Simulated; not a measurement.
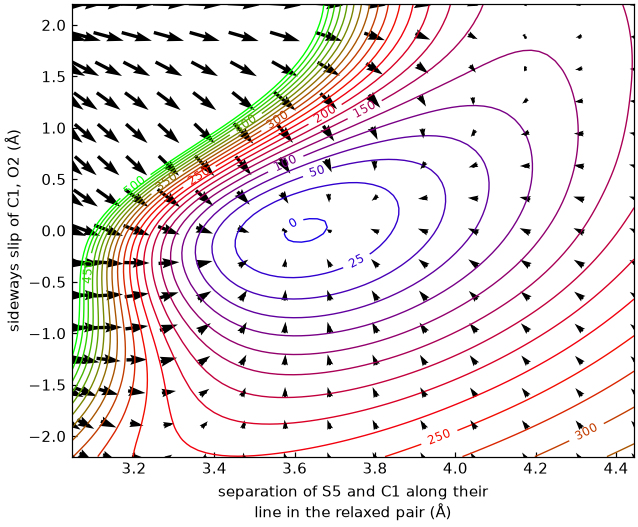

Energy landscape of the pair CO···CS₂. First axis: separation of S5 and C1 along their line in the relaxed pair. Second axis: sideways slip of C1, O2. Nothing is relaxed (both partners rigid). The scan uses a 15 × 15 grid. Points are written as (first, second). All energies are given in cm⁻¹ relative to the lowest grid point. All numbers below come from RKS PBE0-D4/def2-SVPD.

In the figure: contour lines labelled in cm⁻¹ (none above 500), dots at the grid points, arrows along the force (downhill), their lengths compressed. Between grid points the surface is interpolated. 

Summarise what can be read from the map.

Answer. The lowest grid point is at (3.576 Å, 0.000 Å). No other kind of well shows on this grid. The highest grid point, (3.045 Å, 2.200 Å), lies 5308 cm⁻¹ above the lowest. Round the minimum the valley is somewhat tilted: raising the first coordinate shifts the best value of sideways slip of C1, O2 upwards (coupling k₁₂/√(k₁₁k₂₂) about −0.3).

The values on the grid:

| second ↓, first → | 3.045 | 3.080 | 3.137 | 3.207 | 3.287 | 3.376 | 3.473 | 3.576 | 3.685 | 3.799 | 3.919 | 4.044 | 4.173 | 4.307 | 4.445 |
| --- | --- | --- | --- | --- | --- | --- | --- | --- | --- | --- | --- | --- | --- | --- | --- |
| 2.200 | 5308 | 4705 | 3853 | 2999 | 2235 | 1598 | 1098 | 731 | 476 | 310 | 209 | 156 | 136 | 138 | 154 |
| 1.886 | 5011 | 4432 | 3618 | 2804 | 2080 | 1479 | 1010 | 669 | 433 | 281 | 191 | 144 | 129 | 133 | 151 |
| 1.571 | 4212 | 3717 | 3022 | 2330 | 1717 | 1211 | 820 | 538 | 346 | 226 | 157 | 126 | 119 | 130 | 151 |
| 1.257 | 3188 | 2801 | 2261 | 1726 | 1256 | 872 | 579 | 373 | 238 | 157 | 116 | 103 | 109 | 127 | 152 |
| 0.943 | 2204 | 1921 | 1529 | 1145 | 812 | 546 | 348 | 215 | 133 | 91 | 77 | 82 | 100 | 125 | 156 |
| 0.629 | 1427 | 1228 | 954 | 690 | 466 | 293 | 170 | 94 | 55 | 43 | 50 | 69 | 96 | 127 | 162 |
| 0.314 | 920 | 777 | 583 | 399 | 248 | 136 | 63 | 24 | 11 | 18 | 38 | 66 | 98 | 135 | 172 |
| 0.000 | 662 | 550 | 400 | 260 | 148 | 69 | 21 | 0 | 1 | 16 | 42 | 74 | 110 | 148 | 185 |
| −0.314 | 570 | 473 | 344 | 224 | 129 | 63 | 25 | 12 | 16 | 34 | 61 | 94 | 129 | 166 | 202 |
| −0.629 | 552 | 464 | 346 | 237 | 151 | 92 | 57 | 45 | 50 | 66 | 91 | 122 | 155 | 189 | 222 |
| −0.943 | 538 | 460 | 356 | 260 | 184 | 131 | 100 | 89 | 92 | 106 | 128 | 154 | 184 | 214 | 244 |
| −1.257 | 496 | 433 | 348 | 271 | 209 | 166 | 141 | 132 | 135 | 147 | 165 | 188 | 213 | 240 | 267 |
| −1.571 | 428 | 383 | 322 | 266 | 222 | 191 | 174 | 169 | 173 | 184 | 200 | 220 | 242 | 266 | 290 |
| −1.886 | 356 | 327 | 289 | 255 | 228 | 210 | 202 | 201 | 206 | 217 | 232 | 250 | 270 | 291 | 312 |
| −2.200 | 302 | 286 | 266 | 248 | 235 | 227 | 225 | 229 | 236 | 247 | 262 | 279 | 296 | 315 | 334 |

Time for the 225 points that were run: 22 min on 1 thread of Intel(R) Xeon(R) Platinum 8375C CPU @ 2.90GHz (Ice Lake), on a shared host.
